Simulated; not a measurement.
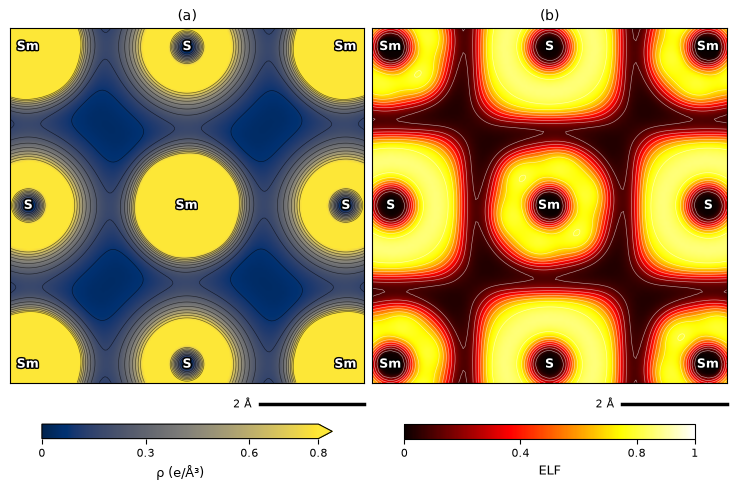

*SmS. (a) valence electron density; (b) electron localisation function on the (001) plane of the conventional cell.*

Space group Fm-3m; started from the rocksalt prototype; changed on purpose from its base cell (volume × 1.040); the SCF solution may not be the lowest one; Hubbard U of 6 eV on Sm f only; the program warned that the occupations lower the symmetry; spin-polarised.

All numbers below come from DFT PBE+U, scalar-relativistic, plane waves, PAW.

Describe what can be read from this map.

Answer. The plane passes through Sm and S nuclei.
Sm–S (3.05 Å): ρ is about 0.18 e/Å³ halfway; the ELF peaks at about 0.85 in the valence shell of S, 0.9 Å from its nucleus, and drops to about 0.10 between the two atoms; no shared electron pair shows on this line.
Between the atoms the lowest density in this plane is 0.04 e/Å³.
The features right at Sm lie inside the PAW spheres, where the map follows smoothed inner orbitals and isn't to be read closely.

Cost: the PBE+U single point behind this (2 atoms in its input) needed 1.7 s on 4 threads of AMD EPYC 9R45 (Zen 5), with a peak memory of 0.59 GiB. The command was `dft run input.yaml --threads 4 --pin off --max-ram 7168MiB --backend cpu --events-out ev --progress --plain --runs-dir out`. The host was shared, and the program was a development build.
